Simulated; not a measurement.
# Sensitivity of the G0W0 gap of Si2MoAs4 (MoSi2N4-type monolayer)

A base run on Si2MoAs4 (MoSi2N4-type monolayer), then changed inputs.

Method: G0W0 on PBE, plane waves, PAW; PAW set soft_1.

In doubt: GW ran without a cut-off Coulomb interaction for the vacuum (step 4), so the values of those runs are not to be relied on.

### 1. The starting structure

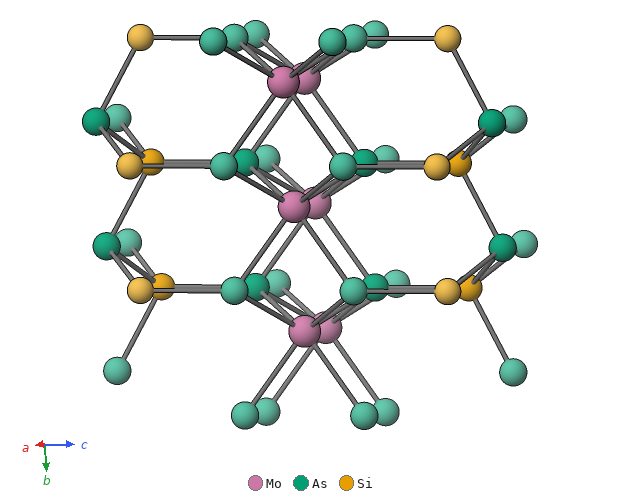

Start, viewed from the side, with the c axis across the page; molybdenum pink, arsenic teal, silicon orange. 1×2×1 cells are drawn. Some periodic images of atoms are drawn too.

The cell holds 7 atoms: 1 Mo, 4 As and 2 Si. Cell: a = 3.620 Å, b = 3.620 Å, c = 43.000 Å, α = 90.0°, β = 90.0°, γ = 120.0°. Vacuum lies along c.

The structure was relaxed with PBE. The runs that relaxed it are not among those shown. The Coulomb interaction is cut off across the vacuum.

### 2. The base run: 3×3×1 mesh, 269 empty bands, screening to 39 eV, PAW set soft_1 files

G0W0 replaces the xc potential by the self-energy, built once from these orbitals. Only a window of levels is corrected, while the sums run over the empty bands that the input names. This step takes PAW set soft_1 files.

The input, input.yaml:

```yaml
crystal:
  lattice:
    - [3.620359107, 0.0, 0.0]
    - [-1.8101795535, 3.1353229575, 0.0]
    - [0.0, 0.0, 43.0]
  atoms:
    - { symbol: Mo, position: [0.0, 0.0, 0.5] }
    - { symbol: As, position: [0.3333333333, 0.6666666667, 0.5347391276] }
    - { symbol: As, position: [0.3333333333, 0.6666666667, 0.4652608724] }
    - { symbol: Si, position: [0.3333333333, 0.6666666667, 0.5894971082] }
    - { symbol: Si, position: [0.3333333333, 0.6666666667, 0.4105028918] }
    - { symbol: As, position: [0.6666666667, 0.3333333333, 0.615340177] }
    - { symbol: As, position: [0.6666666667, 0.3333333333, 0.384659823] }
  periodic: [true, true, false]
kpoints:
  mp_grid: { grid: [3, 3, 1] }
hamiltonian:
  xc: pbe
  pseudopotentials: { kind: paw, paw: { folder: soft_1 } }
scf:
  occupations: { method: fixed }
gw:
  n_empty_bands: 269
  ecut_chi: 39.0
  qp_bands: [v2, c2]
  qp_kpoints: band_edges
  screening: { model: contour_deformation }
```

On the command line:

```console
> dft run input.yaml --threads 4 --pin off --max-ram 17510MiB --backend cpu --events-out ev --progress --plain --runs-dir out
```

Numbers of over 12 decimals in the logs are rounded to 6 here.

The log of the run:

```text
Engine: dft, aarch64-unknown-linux-gnu
Pseudopotentials: kind: paw
Pseudopotential: Mo, paw, valence charge 14, recommended cutoff 420 eV (normal), soft_1/Mo.paw
Pseudopotential: As, paw, valence charge 15, recommended cutoff 420 eV (normal), soft_1/As.paw
Pseudopotential: Si, paw, valence charge 4, recommended cutoff 420 eV (normal), soft_1/Si.paw
Functional definition: PBE
  parameter kappa = 0.804
  parameter beta = 0.066725
  exchange = pbe_x(kappa = kappa, mu = beta*pi^2/3)
  correlation = pbe_c(beta = beta)
Crystal: 7 atoms, lattice volume = 488.093 Å³
Basis set: ecut = 420 eV, 9407 PW (Γ)
Bands: 50, of which v1, the nominal top of the filled ones, is band 41 counted from 1 (40 counted from 0)
Symmetry: 12 space group operations
Space group: P-6m2 (ITA 187), of the structure as read, at distance tolerance 7.9e-5 Å
k-points: 3 of 9 (time reversal used)
Non-local potential: Mo, projectors of the file, l = 0: 3, l = 1: 2, l = 2: 2, l = 3: 1
Non-local potential: As, projectors of the file, l = 0: 2, l = 1: 2, l = 2: 3, l = 3: 1
Non-local potential: Si, projectors of the file, l = 0: 2, l = 1: 2, l = 2: 1
PAW form: soft (Blöchl's): semilocal exchange-correlation on the pseudo side does not see the compensation charge
PAW one-centre angular grid: Mo, 590 points (default); XC on 64 Gauss nodes
PAW one-centre angular grid: As, 590 points (default); XC on 64 Gauss nodes
PAW one-centre angular grid: Si, 110 points (default); XC on 64 Gauss nodes
Initial density: superposition of atomic densities (neutral atoms: chi_scale 0, normalization atom)
Initial wavefunctions: pseudopotential atomic-orbital guess
Functional: x = pbe(κ = 0.804, μ = 0.219515), c = pbe(β = 0.066725)
SCF iter   1: F=—  HF=-25653.335053 eV  |F-HF|=—  |Δ(HF+E_count)|=         —  Δρ=2.91e-2  dr2=5.32e0  ethr=3.10e-3  ⟨swp⟩=7.0  Hψ=633  notcnv=0  defer=17
preconditioner: auto → Resta (q_TF=auto, 2.027 Å⁻¹)  ε∞=2.4  [insulator: Δε(μ)=0.592 eV  Ē_g=8.234 eV  n_scr=56 (ndim 8)  ℏωp=9.8 eV  f_vac=0.679  ε∞_Penn≈2.4  vacuum switching on, ρ_ref=4.9e-3 e/Å³]
SCF iter   2: F=—  HF=-25652.846235 eV  |F-HF|=—  |Δ(HF+E_count)|=   4.89e-1  Δρ=1.95e-2  dr2=5.53e0  ethr=3.10e-3  ⟨swp⟩=3.7  Hψ=390  notcnv=0  defer=18
SCF iter   3: F=—  HF=-25652.417496 eV  |F-HF|=—  |Δ(HF+E_count)|=   4.29e-1  Δρ=1.26e-2  dr2=1.94e0  ethr=3.10e-3  ⟨swp⟩=3.7  Hψ=240  notcnv=0  defer=21
SCF iter   4: F=—  HF=-25652.267057 eV  |F-HF|=—  |Δ(HF+E_count)|=   1.50e-1  Δρ=6.18e-3  dr2=2.86e-1  ethr=2.37e-3  ⟨swp⟩=2.7  Hψ=234  notcnv=0  defer=16
SCF iter   5: F=—  HF=-25652.220538 eV  |F-HF|=—  |Δ(HF+E_count)|=   4.65e-2  Δρ=1.94e-3  dr2=1.79e-2  ethr=3.49e-4  ⟨swp⟩=3.3  Hψ=220  notcnv=0  defer=21
[...]
SCF iter  10: F=-25652.220577 eV  HF=-25652.220577 eV  |F-HF|=3.91e-8  |Δ(HF+E_count)|=   4.75e-7  Δρ=3.03e-6  dr2=2.64e-8  ethr=1.22e-10  ⟨swp⟩=21.3  Hψ=878  notcnv=0
SCF 1 converged in 10 iterations: F = -25652.220577 eV  dr2 = 2.64e-8
[...]
NSCF: frozen V_eff on 3 k-points
G₀W₀ screening: q 1/3
[... further progress lines ...]
NSCF: frozen V_eff on 1 k-points
SCF converged after 10 iterations
Free energy (F): -25652.220577 eV
Harris-Foulkes:  -25652.220577 eV  (|F-HF|=3.91e-8)
Internal energy: -25652.220577 eV  (E = F + TS)
E sigma→0 (E₀):  -25652.220577 eV
Fermi energy:    -4.767280 eV
--- Per-component energies (eV) ---
  E_band       = -2312.240260
  E_kinetic    = 894.314843
  E_local      = -377420.171871  (includes V_loc(G=0)·N_el)
  E_nonlocal   = -1377.335963
  E_hartree    = 188407.085775
  E_xc         = -569.927936
  E_vxc        = -609.161019  (∫ρ·V_xc dr)
  E_paw        = -12290.034359  (= ΣΔE_a)
  E_vpaw       = -614.027313  (= ΣTr[D̂ρ^β])
  E_aug_tail   = 0.000092  (compensation charges beyond the density's cutoff)
  E_ewald      = 176703.848843
  E_smearing   = -0.000000  (= −TS)
  E_closure    = 0.000000  (closes the sum)
  Σ components = -25652.220577   (vs F -25652.220577, Δ=0.00e0)
--- Band table (eV) ---
  k-point 0: bands = [... 37 lower, -5.5553, -5.5139, -5.5139, -5.0500, -2.4975, -2.4955, -2.2212, -2.2212, ... 5 higher]
  k-point 1: bands = [... 37 lower, -6.7294, -6.1171, -6.0122, -5.6544, -3.4478, -3.3083, -3.2364, -2.9726, ... 5 higher]
  k-point 2: bands = [... 37 lower, -6.7534, -6.6854, -6.5625, -4.7673, -4.2250, -3.7954, -2.8979, -2.5056, ... 5 higher]
--- G₀W₀: contour deformation, 7 samples at zero and on the imaginary axis and 1 off it, 9 q-points, 269 empty bands' worth ---
  eigenvalues of the whole cell's RPA ε∞ on this k-mesh (on a slab, of 1 + 4πα/V) = 1.2734, 16.9561, 16.9561; static W/v taken at q = 0 is 0.151719
  gw.qp_kpoints: band_edges: 3 of 3 stored k-points solved, in 1 pass; an edge of the gap read off the rows below is read off those points alone
  `?` marks the rows in doubt; gw_qp.tsv's column doubts and the gw_qp event give each row's grounds
    ik  band        ε_KS         Σx   Σc(E_QP)       V_xc       Z   E_QP_lin       E_QP  E_QP is
     0    40     -5.5139   -17.1080     2.1427   -15.1769  0.6609    -5.3080    -5.3023  root
     0    41     -5.0500   -17.0617     1.1116   -16.4879  0.6663    -4.5332    -4.5121  root
     0    42     -2.4975    -9.4661    -4.5868   -14.5648  0.6559    -1.8717    -1.9856  root ?
     0    43     -2.4955    -9.2051    -4.5920   -14.2978  0.6566    -1.8906    -1.9948  root ?
     1    40     -6.0122   -18.3448     2.1420   -16.6398  0.6567    -5.5919    -5.5751  root
     1    41     -5.6544   -17.3038     1.3513   -16.3994  0.6497    -5.2261    -5.2076  root
     1    42     -3.4478   -11.8780    -3.5762   -15.8210  0.6693    -3.0535    -3.0809  root
     1    43     -3.3083    -8.5647    -3.9406   -12.8051  0.6722    -2.9894    -3.0085  root
     2    40     -6.5625   -15.2316     2.1380   -13.1782  0.6553    -6.4789    -6.4778  root
     2    41     -4.7673   -19.3006     1.1962   -18.7526  0.6579    -4.1481    -4.1190  root
     2    42     -4.2250   -14.9293    -3.7479   -19.3107  0.6469    -3.5168    -3.5914  root ?
     2    43     -3.7954   -12.7071    -3.5920   -16.7369  0.6641    -3.3228    -3.3577  root
```

It took 54 s on 4 threads of Arm Neoverse V1, shared host; peak memory 2.6 GiB; 3.3 min of CPU time.

In the SCF lines HF is the Harris–Foulkes energy and dr2 the Hartree energy of the density residual, in eV; the loop may stop once dr2 is under the threshold and the program's other checks hold. Hψ counts applications of the Hamiltonian.

This step gave:

```
bands summed                                 : 310
plane waves in the screening matrix          : 253
q-points in the mesh                         : 9
G0W0 gap on the mesh                         : 0.5277 eV
k of the valence top                         : 0.3333, 0.3333, 0
k of the conduction bottom                   : 0.3333, 0.3333, 0
starting gap on the mesh                     : 0.5423 eV
Z at the valence top                         : 0.6579
Z at the conduction bottom                   : 0.6469
least direct G0W0 gap on the computed points : 0.5277 eV
```

The gap on the mesh goes from 0.54 eV to 0.53 eV, a correction of −0.01 eV. The program marks an edge row as in doubt. Between the two edge states, bare exchange in place of the xc potential would open the gap by 4.93 eV, and correlation takes back 4.94 eV.

### 3. Variant: taller cell

The cell differs from the one that the last finished run ended in (c 43.000 → 55.000 Å).

The input, input.yaml:

```yaml
crystal:
  lattice:
    - [3.620359107, 0.0, 0.0]
    - [-1.8101795535, 3.1353229575, 0.0]
    - [0.0, 0.0, 55.0]
  atoms:
    - { symbol: Mo, position: [0.0, 0.0, 0.5] }
    - { symbol: As, position: [0.3333333333, 0.6666666667, 0.5271596816] }
    - { symbol: As, position: [0.3333333333, 0.6666666667, 0.4728403184] }
    - { symbol: Si, position: [0.3333333333, 0.6666666667, 0.5699704664] }
    - { symbol: Si, position: [0.3333333333, 0.6666666667, 0.4300295336] }
    - { symbol: As, position: [0.6666666667, 0.3333333333, 0.5901750475] }
    - { symbol: As, position: [0.6666666667, 0.3333333333, 0.4098249525] }
  periodic: [true, true, false]
kpoints:
  mp_grid: { grid: [3, 3, 1] }
hamiltonian:
  xc: pbe
  pseudopotentials: { kind: paw, paw: { folder: soft_1 } }
scf:
  occupations: { method: fixed }
gw:
  n_empty_bands: 345
  ecut_chi: 39.0
  qp_bands: [v2, c2]
  qp_kpoints: band_edges
  screening: { model: contour_deformation }
```

The log of the run:

```text
[...]
Crystal: 7 atoms, lattice volume = 624.305 Å³
Basis set: ecut = 420 eV, 12015 PW (Γ)
Bands: 50, of which v1, the nominal top of the filled ones, is band 41 counted from 1 (40 counted from 0)
Symmetry: 12 space group operations
[...]
k-points: 3 of 9 (time reversal used)
[...]
SCF iter   1: F=—  HF=-25653.337327 eV  |F-HF|=—  |Δ(HF+E_count)|=         —  Δρ=2.57e-2  dr2=5.31e0  ethr=3.10e-3  ⟨swp⟩=7.0  Hψ=631  notcnv=0  defer=18
[...]
SCF iter  10: F=-25652.220730 eV  HF=-25652.220730 eV  |F-HF|=3.00e-8  |Δ(HF+E_count)|=   4.10e-7  Δρ=2.35e-6  dr2=2.30e-8  ethr=1.22e-10  ⟨swp⟩=21.7  Hψ=894  notcnv=0
SCF 1 converged in 10 iterations: F = -25652.220730 eV  dr2 = 2.30e-8
[...]
NSCF: frozen V_eff on 3 k-points
G₀W₀ screening: q 1/3
[... further progress lines ...]
[...]
SCF converged after 10 iterations
Free energy (F): -25652.220730 eV
[...]
Internal energy: -25652.220730 eV  (E = F + TS)
E sigma→0 (E₀):  -25652.220730 eV
Fermi energy:    -4.767226 eV
[...]
--- Band table (eV) ---
  k-point 0: bands = [... 37 lower, -5.5553, -5.5138, -5.5138, -5.0499, -2.4975, -2.4955, -2.2211, -2.2211, ... 5 higher]
  k-point 1: bands = [... 37 lower, -6.7293, -6.1171, -6.0121, -5.6544, -3.4477, -3.3083, -3.2363, -2.9725, ... 5 higher]
  k-point 2: bands = [... 37 lower, -6.7534, -6.6853, -6.5624, -4.7672, -4.2249, -3.7953, -2.8978, -2.5055, ... 5 higher]
[...]
bands read: the sum over 386 bands ends inside a degenerate multiplet in 1 slot, whose members it reads at an even weight; the widest, k=0: bands 386 to 387 (counted from 1) at 1/2 each
[...]
0    40     -5.5138   -17.1080     2.1414   -15.1768  0.6608    -5.3093    -5.3036  root
     0    41     -5.0499   -17.0616     1.1094   -16.4879  0.6663    -4.5352    -4.5142  root
     0    42     -2.4975    -9.4660    -4.5885   -14.5648  0.6558    -1.8747    -1.9872  root ?
     0    43     -2.4955    -9.2051    -4.5936   -14.2977  0.6566    -1.8934    -1.9965  root ?
     1    40     -6.0121   -18.3448     2.1404   -16.6398  0.6567    -5.5934    -5.5766  root
     1    41     -5.6544   -17.3038     1.3490   -16.3994  0.6497    -5.2282    -5.2098  root
     1    42     -3.4477   -11.8781    -3.5777   -15.8211  0.6693    -3.0552    -3.0824  root
     1    43     -3.3083    -8.5647    -3.9425   -12.8051  0.6721    -2.9915    -3.0103  root
     2    40     -6.5624   -15.2316     2.1373   -13.1782  0.6552    -6.4796    -6.4785  root
     2    41     -4.7672   -19.3006     1.1942   -18.7526  0.6578    -4.1500    -4.1210  root
     2    42     -4.2249   -14.9293    -3.7504   -19.3107  0.6469    -3.5201    -3.5939  root ?
     2    43     -3.7953   -12.7071    -3.5934   -16.7369  0.6643    -3.3240    -3.3589  root
```

It took 1.7 min on 4 threads; peak memory 3.9 GiB.

The G0W0 gap on the mesh is 0.527 eV.

Against the base:

```csv
setting,base,variant
empty bands,269,345
cell height (Å),43.0,55.0
```

```csv
quantity,variant,base
starting gap on the mesh,0.542,0.542
G0W0 gap on the mesh,0.527,0.528
least direct G0W0 gap on the computed points,0.527,0.528
Z at the valence top,0.658,0.658
Z at the conduction bottom,0.647,0.647
```

### 4. Variant: repeated sheets, Coulomb interaction not cut

The cell differs from the one that the last finished run ended in (c 55.000 → 33.900 Å).

The input, input.yaml:

```yaml
crystal:
  lattice:
    - [3.620359107, 0.0, 0.0]
    - [-1.8101795535, 3.1353229575, 0.0]
    - [0.0, 0.0, 33.9]
  atoms:
    - { symbol: Mo, position: [0.0, 0.0, 0.5] }
    - { symbol: As, position: [0.3333333333, 0.6666666667, 0.5440643802] }
    - { symbol: As, position: [0.3333333333, 0.6666666667, 0.4559356198] }
    - { symbol: Si, position: [0.3333333333, 0.6666666667, 0.6135214057] }
    - { symbol: Si, position: [0.3333333333, 0.6666666667, 0.3864785943] }
    - { symbol: As, position: [0.6666666667, 0.3333333333, 0.6463016994] }
    - { symbol: As, position: [0.6666666667, 0.3333333333, 0.3536983006] }
  periodic: [true, true, true]
kpoints:
  mp_grid: { grid: [3, 3, 1] }
hamiltonian:
  xc: pbe
  pseudopotentials: { kind: paw, paw: { folder: soft_1 } }
scf:
  occupations: { method: fixed }
gw:
  n_empty_bands: 212
  ecut_chi: 39.0
  qp_bands: [v2, c2]
  qp_kpoints: band_edges
  screening: { model: contour_deformation }
```

The log of the run:

```text
[...]
Crystal: 7 atoms, lattice volume = 384.799 Å³
Basis set: ecut = 420 eV, 7421 PW (Γ)
Bands: 50, of which v1, the nominal top of the filled ones, is band 41 counted from 1 (40 counted from 0)
Symmetry: 12 space group operations
[...]
k-points: 3 of 9 (time reversal used)
[...]
SCF iter   1: F=—  HF=-25653.320510 eV  |F-HF|=—  |Δ(HF+E_count)|=         —  Δρ=3.27e-2  dr2=5.29e0  ethr=3.10e-3  ⟨swp⟩=5.7  Hψ=537  notcnv=0  defer=16
[...]
SCF iter  10: F=-25652.220518 eV  HF=-25652.220518 eV  |F-HF|=3.45e-9  |Δ(HF+E_count)|=   3.02e-7  Δρ=2.65e-6  dr2=1.94e-8  ethr=1.22e-10  ⟨swp⟩=14.3  Hψ=696  notcnv=0
SCF 1 converged in 10 iterations: F = -25652.220518 eV  dr2 = 1.94e-8
[...]
G₀W₀ screening: q 1/3
[... further progress lines ...]
[...]
SCF converged after 10 iterations
Free energy (F): -25652.220518 eV
[...]
Internal energy: -25652.220518 eV  (E = F + TS)
E sigma→0 (E₀):  -25652.220518 eV
Fermi energy:    0.658805 eV
[...]
--- Band table (eV) ---
  k-point 0: bands = [... 37 lower, -0.1293, -0.0879, -0.0879, 0.3761, 2.9285, 2.9305, 3.2049, 3.2049, ... 5 higher]
  k-point 1: bands = [... 37 lower, -1.3033, -0.6910, -0.5861, -0.2284, 1.9783, 2.1177, 2.1897, 2.4535, ... 5 higher]
  k-point 2: bands = [... 37 lower, -1.3273, -1.2593, -1.1364, 0.6588, 1.2011, 1.6307, 2.5282, 2.9205, ... 5 higher]
[...]
0    40     -0.0879   -17.1504     2.2082   -15.1769  0.6711     0.1408     0.1469  root
     0    41      0.3761   -17.1884     1.2130   -16.4879  0.6767     0.8718     0.8887  root
     0    42      2.9285    -9.4540    -4.5790   -14.5648  0.6660     3.5885     3.4604  root ?
     0    43      2.9305    -9.1861    -4.5874   -14.2977  0.6668     3.5734     3.4547  root ?
     1    40     -0.5861   -18.3957     2.2200   -16.6398  0.6666    -0.1384    -0.1218  root
     1    41     -0.2284   -17.3659     1.4352   -16.3994  0.6596     0.2223     0.2403  root
     1    42      1.9783   -11.7697    -3.5969   -15.8209  0.6798     2.4764     2.4326  root
     1    43      2.1177    -8.5149    -3.9369   -12.8051  0.6829     2.4977     2.4710  root
     2    40     -1.1364   -15.3247     2.2151   -13.1782  0.6652    -1.0685    -1.0678  root
     2    41      0.6588   -19.3550     1.2865   -18.7526  0.6681     1.3155     1.3428  root
     2    42      1.2011   -14.9252    -3.7114   -19.3107  0.6567     1.9572     1.8752  root ?
     2    43      1.6307   -12.5706    -3.6388   -16.7368  0.6744     2.2248     2.1581  root
```

Wall time 29 s (4 threads); peak memory 1.9 GiB.

Against the base:

```csv
setting,base,variant
empty bands,269,212
cell height (Å),43.0,33.9
Coulomb cut-off,across the vacuum,none
```

```csv
quantity,variant,base
starting gap on the mesh,0.542,0.542
G0W0 gap on the mesh,0.532,0.528
least direct G0W0 gap on the computed points,0.532,0.528
Z at the valence top,0.668,0.658
Z at the conduction bottom,0.657,0.647
```

### 5. Summary of results

```
base                                         : 0.53 eV, 54 s
taller cell                                  : 0.53 eV, 1.7 min
repeated sheets, Coulomb interaction not cut : 0.53 eV, 29 s
```

In words: Taller cell: the gap moves by −0.001 eV. The variant differs from the base in empty bands and cell height together, so the change can't be laid to one of them. Repeated sheets, Coulomb interaction not cut: the gap moves by +0.005 eV; such settings are too crude to quote. The variant differs from the base in empty bands, cell height and Coulomb cut-off together, so the change can't be laid to one of them. All runs here use a coarse mesh and modest cutoffs; they test settings and are not final values. Mesh or cutoff lie under what a gap needs, so these runs test behaviour and cost; their gaps are not to be quoted. The mesh in the plane is coarse for a sheet; gap and any exciton binding can still move on denser ones. The many-body steps are scalar-relativistic: spin-orbit coupling is not in them. The program marks a band-edge row as in doubt, so the gap is less sure than its digits.

[Paths, hosts, dates, memory and timing lines, banners, echoed tables and standing remarks are left out of the program output.]

[Logs are printed without paths, hosts, clocks, repeated set-up lines and the standing remarks that a program may print on its own settings, such as how far it seeks lower states.]

[Runs of the session that timed out or met a known fault of the program may be left out.]

[Cells called generated may have been cut or substituted from an entry of the Crystallography Open Database or the Materials Project.]

[Hosts, paths, dates, database ids (printed as entryN), source tags and the programs' standing remarks are cut or masked in the printed files.]
